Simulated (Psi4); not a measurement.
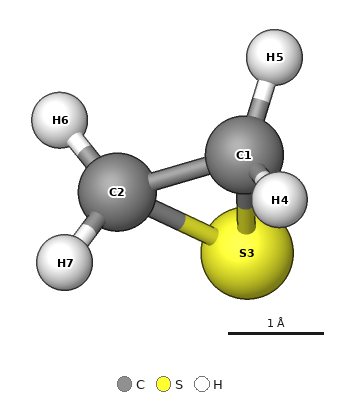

*The structure (ball-and-stick view, seen at a tilt; atoms are numbered from 1 in the order of the input).*

Bond lengths as drawn: C–C 1.48 Å, C–H 1.08 Å and C–S 1.80 Å.

# Single-point calculation of C₂H₄S (charge +1)

- system: C₂H₄S, charge +1, multiplicity 2
- method: PBE/def2-SVP, UKS (Psi4 1.11)

The geometry is that of the parent species in another charge or spin state. The geometry comes from this level: PBE0-D4/def2-TZVP.

## Input (run.py)
```python
import psi4

psi4.set_memory('1600 MB')
psi4.set_num_threads(1)
psi4.set_output_file('output.dat', False)

geom = psi4.geometry("""
1 2
C     -0.97466404     0.23334338    -0.98299774
C      1.13527187    -0.06818132     0.82291904
S     -1.69718193    -1.74535105     1.69145606
H     -0.84799570    -0.73402632    -2.78419019
H     -1.95029185     2.03381774    -1.03420931
H      1.61628275     1.52410191     2.01849206
H      2.71857890    -1.24372325     0.26849229
units bohr
symmetry c1
""")

psi4.set_options({
    'basis': 'def2-SVP',
    'reference': 'uks',
    'puream': True,
    'scf_type': 'df',
    'dft_radial_points': 99,
    'dft_spherical_points': 590,
    'df_basis_scf': 'def2-universal-jfit',
    'maxiter': 100,
})

result = psi4.energy("pbe", molecule=geom)
print('E =', round(result, 9))
for k, v in sorted(psi4.core.scalar_variables().items()):
    print(f'{k:45s} {v:18.10f}')
```

Hardware: 1 thread of Intel Xeon @ 2.70GHz, 189 GiB of memory available, shared host.

Launch command:
```bash
python run.py
```

## Log
```
Psi4 1.11 release

   => Loading Basis Set <=

    Name: DEF2-SVP
    Role: ORBITAL
    Keyword: BASIS

         ---------------------------------------------------------
                                   SCF
                              UKS Reference
                        1 Threads,   1525 MiB Core
         ---------------------------------------------------------

  ==> Geometry <==

    Molecular point group: c1
    Full point group: C1

    Geometry (in Bohr), charge = 1, multiplicity = 2:

       Center              X                  Y                   Z               Mass
    ------------   -----------------  -----------------  -----------------  -----------------
         C           -0.128269436549     1.103761277839    -1.826533853328    12.000000000000
         C            1.981666473451     0.802236577839    -0.020617073328    12.000000000000
         S           -0.850787326549    -0.874933152161     0.847919946672    31.972071174400
         H           -0.001601096549     0.136391577839    -3.627726303328     1.007825032230
         H           -1.103897246549     2.904235637839    -1.877745423328     1.007825032230
         H            2.462677353451     2.394519807839     1.174955946672     1.007825032230
         H            3.564973503451    -0.373305352161    -0.575043823328     1.007825032230

  Running in c1 symmetry.

  Rotational constants: A =      0.74019  B =      0.36676  C =      0.27190 [cm^-1]
  Rotational constants: A =  22190.34573  B =  10995.22083  C =   8151.31139 [MHz]
  Nuclear repulsion =  101.815066976049138

  Charge       = 1
  Multiplicity = 2
  Electrons    = 31
  Nalpha       = 16
  Nbeta        = 15

  ==> Algorithm <==

  SCF Algorithm Type is DF.
  DIIS enabled.
  MOM disabled.
  Fractional occupation disabled.
  Guess Type is SAD.
  Energy threshold   = 1.00e-06
  Density threshold  = 1.00e-06
  Integral threshold = 1.00e-12

  ==> Primary Basis <==

  Basis Set: DEF2-SVP
    Blend: DEF2-SVP
    Number of shells: 32
    Number of basis functions: 66
    Number of Cartesian functions: 69
    Spherical Harmonics?: true
    Max angular momentum: 2

  ==> DFT Potential <==

   => LibXC <=

    Version 7.1.2

   => Composite Functional: PBE <=

    PBE GGA Exchange-Correlation Functional

    Deriv               =              1
    GGA                 =           TRUE
    Meta                =          FALSE

    Exchange Hybrid     =          FALSE
    MP2 Hybrid          =          FALSE

   => Exchange Functionals <=

    1.0000     XC_GGA_X_PBE

   => Correlation Functionals <=

    1.0000     XC_GGA_C_PBE

   => LibXC Density Thresholds  <==

    XC_GGA_C_PBE:  1.00E-12
    XC_GGA_X_PBE:  1.00E-15

   => Molecular Quadrature <=

    Radial Scheme          =       TREUTLER
    Pruning Scheme         =           NONE
    Nuclear Scheme         =       TREUTLER

    Blocking Scheme        =         OCTREE
    BS radius alpha        =              1
    Pruning alpha          =              1
    Radial Points          =             99
    Spherical Points       =            590
    Total Points           =         384477
    Total Blocks           =           2792
    Max Points             =            256
    Max Functions          =             66
    Weights Tolerance      =       1.00E-15

   => Loading Basis Set <=

    Name: DEF2-UNIVERSAL-JFIT
    Role: JKFIT
    Keyword: DF_BASIS_SCF

  ==> Integral Setup <==

  DFHelper Memory: AOs need 0.007 GiB; user supplied 0.460 GiB.
  SCF_SUBTYPE=INCORE selected. In-core MEM_DF algorithm will be used.
  Using in-core AOs.

  ==> MemDFJK: Density-Fitted J/K Matrices <==

    J tasked:                   Yes
    K tasked:                    No
    wK tasked:                   No
    Memory [MiB]:               471
    Algorithm:                 Core
    Schwarz Cutoff:           1E-12
    Mask sparsity (%):       0.0918
    Fitting Condition:        1E-10

   => Auxiliary Basis Set <=

  Basis Set: DEF2-UNIVERSAL-JFIT
    Blend: DEF2-UNIVERSAL-JFIT
    Number of shells: 67
    Number of basis functions: 193
    Number of Cartesian functions: 233
    Spherical Harmonics?: true
    Max angular momentum: 4

  Cached 100.0% of DFT collocation blocks in 0.658 [GiB].

  Minimum eigenvalue in the overlap matrix is 3.6424851836E-03.
  Reciprocal condition number of the overlap matrix is 6.5443922475E-04.
    Using symmetric orthogonalization.

  ==> Pre-Iterations <==

  SCF Guess: Superposition of Atomic Densities via on-the-fly atomic UHF (no occupation information).

   -------------------------
    Irrep   Nso     Nmo
   -------------------------
     A         66      66
   -------------------------
    Total      66      66
   -------------------------

  ==> Iterations <==

                           Total Energy        Delta E     RMS |[F,P]|

   @DF-UKS iter SAD:  -476.16120076747660   -4.76161e+02   0.00000e+00
   @DF-UKS iter   1:  -475.60649888500450    5.54702e-01   1.25075e-02 DIIS/ADIIS
   @DF-UKS iter   2:  -474.00834545035400    1.59815e+00   2.52823e-02 DIIS/ADIIS
   @DF-UKS iter   3:  -475.98283573439028   -1.97449e+00   1.73582e-03 DIIS/ADIIS
   @DF-UKS iter   4:  -475.98733005972389   -4.49433e-03   1.04804e-03 DIIS/ADIIS
   @DF-UKS iter   5:  -475.99060181809210   -3.27176e-03   2.31182e-04 DIIS/ADIIS
   @DF-UKS iter   6:  -475.99073705210571   -1.35234e-04   4.06527e-05 DIIS
   @DF-UKS iter   7:  -475.99074196774774   -4.91564e-06   6.85876e-06 DIIS
   @DF-UKS iter   8:  -475.99074209840336   -1.30656e-07   2.17135e-06 DIIS
   @DF-UKS iter   9:  -475.99074211568370   -1.72803e-08   3.31909e-07 DIIS
  Energy and wave function converged.

  ==> Post-Iterations <==

   Electrons on quadrature grid:
      Nalpha   =   16.0000002930 ; deviation = 2.930e-07
      Nbeta    =   15.0000003040 ; deviation = 3.040e-07
      Ntotal   =   31.0000005969 ; deviation = 5.969e-07

   @Spin Contamination Metric:   3.285189534E-03
   @S^2 Expected:                7.500000000E-01
   @S^2 Observed:                7.532851895E-01
   @S   Expected:                5.000000000E-01
   @S   Observed:                5.000000000E-01

    Orbital Energies [Eh]
    ---------------------

    Alpha Occupied:

       1A    -88.372348     2A    -10.184521     3A    -10.184504
       4A     -8.014960     5A     -6.044925     6A     -6.038704
       7A     -6.034216     8A     -1.085823     9A     -0.843055
      10A     -0.801455    11A     -0.701629    12A     -0.674198
      13A     -0.581011    14A     -0.572181    15A     -0.558312
      16A     -0.528115

    Alpha Virtual:

      17A     -0.283938    18A     -0.231028    19A     -0.147276
      20A     -0.143189    21A     -0.110566    22A     -0.041844
      23A     -0.038684    24A      0.064469    25A      0.111139
      26A      0.111446    27A      0.181582    28A      0.183710
      29A      0.213627    30A      0.268790    31A      0.302564
      32A      0.308923    33A      0.317229    34A      0.366634
      35A      0.393161    36A      0.394940    37A      0.417473
      38A      0.430516    39A      0.446973    40A      0.452497
      41A      0.471336    42A      0.644719    43A      0.733119
      44A      0.768929    45A      0.942060    46A      0.996045
      47A      1.251529    48A      1.326646    49A      1.336870
      50A      1.379041    51A      1.451060    52A      1.462303
      53A      1.485978    54A      1.500216    55A      1.754906
      56A      1.772875    57A      1.795223    58A      1.800114
      59A      1.972816    60A      2.099837    61A      2.109072
      62A      2.325616    63A      2.398257    64A      2.477659
      65A      2.627207    66A      2.760541

    Beta Occupied:

       1A    -88.367651     2A    -10.184732     3A    -10.184715
       4A     -8.010187     5A     -6.035650     6A     -6.031766
       7A     -6.030995     8A     -1.073693     9A     -0.822328
      10A     -0.799227    11A     -0.691051    12A     -0.666588
      13A     -0.577012    14A     -0.562242    15A     -0.554034

    Beta Virtual:

      16A     -0.463089    17A     -0.279003    18A     -0.213787
      19A     -0.144959    20A     -0.138048    21A     -0.109231
      22A     -0.039407    23A     -0.037620    24A      0.080297
      25A      0.119028    26A      0.129069    27A      0.187669
      28A      0.215582    29A      0.222329    30A      0.287487
      31A      0.303665    32A      0.347755    33A      0.348207
      34A      0.374717    35A      0.398010    36A      0.400548
      37A      0.432374    38A      0.435736    39A      0.454187
      40A      0.476587    41A      0.480449    42A      0.662975
      43A      0.738101    44A      0.793630    45A      0.950612
      46A      1.000323    47A      1.253669    48A      1.330313
      49A      1.342464    50A      1.383493    51A      1.455602
      52A      1.465828    53A      1.489069    54A      1.504278
      55A      1.755613    56A      1.775834    57A      1.797823
      58A      1.803587    59A      1.976006    60A      2.102151
      61A      2.108887    62A      2.326537    63A      2.401735
      64A      2.481492    65A      2.629870    66A      2.762678

    Final Occupation by Irrep:
              A
    DOCC [    15 ]
    SOCC [     1 ]
    NA   [    16 ]
    NB   [    15 ]

  @DF-UKS Final Energy:  -475.99074211568370

   => Energetics <=

    Nuclear Repulsion Energy =            101.8150669760491382
    One-Electron Energy =                -847.2287408808991813
    Two-Electron Energy =                 306.8422824085387219
    DFT Exchange-Correlation Energy =     -37.4193506193723806
    Empirical Dispersion Energy =           0.0000000000000000
    VV10 Nonlocal Energy =                  0.0000000000000000
    Total Energy =                       -475.9907421156837017

  UHF NO Occupations:
  HONO-2 :   14  A 1.9995507
  HONO-1 :   15  A 1.9989955
  HONO-0 :   16  A 1.0000000
  LUNO+0 :   17  A 0.0010045
  LUNO+1 :   18  A 0.0004493
  LUNO+2 :   19  A 0.0001258
  LUNO+3 :   20  A 0.0000419

Computation Completed

Properties will be evaluated at   0.000000,   0.000000,   0.000000 [a0]

Properties computed using the SCF density matrix

 Multipole Moments:

 ------------------------------------------------------------------------------------
     Multipole            Electronic (a.u.)      Nuclear  (a.u.)        Total (a.u.)
 ------------------------------------------------------------------------------------

 L = 1.  Multiply by 2.5417464519 to convert [e a0] to [Debye]
 Dipole X            :         -2.1298020            2.4299375            0.3001355
 Dipole Y            :         -2.1902386            2.4988984            0.3086598
 Dipole Z            :          2.1226121           -2.4217460           -0.2991339
 Magnitude           :                                                    0.5242454

 ------------------------------------------------------------------------------------

	total time  =         13 seconds =       0.22 minutes
```

## Standard output
```
E = -475.990742116
CURRENT ENERGY                                   -475.9907421157
CURRENT REFERENCE ENERGY                         -475.9907421157
DD SOLVATION ENERGY                                 0.0000000000
DFT FUNCTIONAL TOTAL ENERGY                      -475.9907421157
DFT TOTAL ENERGY                                 -475.9907421157
DFT VV10 ENERGY                                     0.0000000000
DFT XC ENERGY                                     -37.4193506194
GRID ELECTRONS ALPHA                               16.0000002930
GRID ELECTRONS BETA                                15.0000003040
GRID ELECTRONS TOTAL                               31.0000005969
NUCLEAR REPULSION ENERGY                          101.8150669760
ONE-ELECTRON ENERGY                              -847.2287408809
PCM POLARIZATION ENERGY                             0.0000000000
PE ENERGY                                           0.0000000000
SCF ITERATION ENERGY                             -475.9907421157
SCF ITERATIONS                                      9.0000000000
SCF TOTAL ENERGY                                 -475.9907421157
TWO-ELECTRON ENERGY                               306.8422824085
XC GRID RADIAL POINTS                              99.0000000000
XC GRID SPHERICAL POINTS                          590.0000000000
XC GRID TOTAL POINTS                           384477.0000000000
```

## Summary

| quantity | value |
| --- | --- |
| outcome | converged |
| total energy | −475.990742 hartree |
| basis functions | 66 |
| ⟨S²⟩ | 0.753 |
| wall time | 16 s |
| peak memory | 0.91 GiB |
